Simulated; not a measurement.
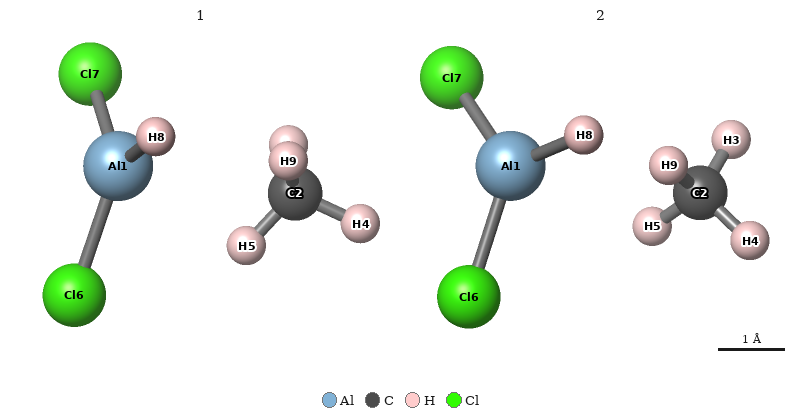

Two geometries of CH$_{5}$AlCl$_{2}$, drawn at one scale. One is the start of a relaxation, the other its converged end. The picture is a ball-and-stick view, seen at a tilt.

Method: RKS B3LYP-D4/def2-SVP. Settings: no spin polarisation; force threshold 0.03 eV/Å; at most 50 steps.

**Which geometry has the lower energy?**

Structure 1 is the relaxed one. The run was meant to prepare an end point of a later path (reaction) calculation, from a guessed geometry; whether the relaxed structure still is that end point isn't judged here. The largest move after the best rigid fit is that of H3, 0.70 Å. Largest moves by element: H 0.70 Å, Cl 0.61 Å, Al 0.12 Å, C 0.08 Å. Among the contacts that change: Al1–C2 3.166 → 2.994 Å, Al1–Cl6 2.101 → 2.107 Å, C2–H9 1.109 → 1.103 Å. After 12 geometry steps the energy has fallen by 17.4 kJ/mol. Largest force component: 0.46 eV/Å at the start, 0.019 eV/Å at the end. The run took 32 s on 2 threads of Arm Neoverse V1, on a shared host, peak memory 0.19 GiB.
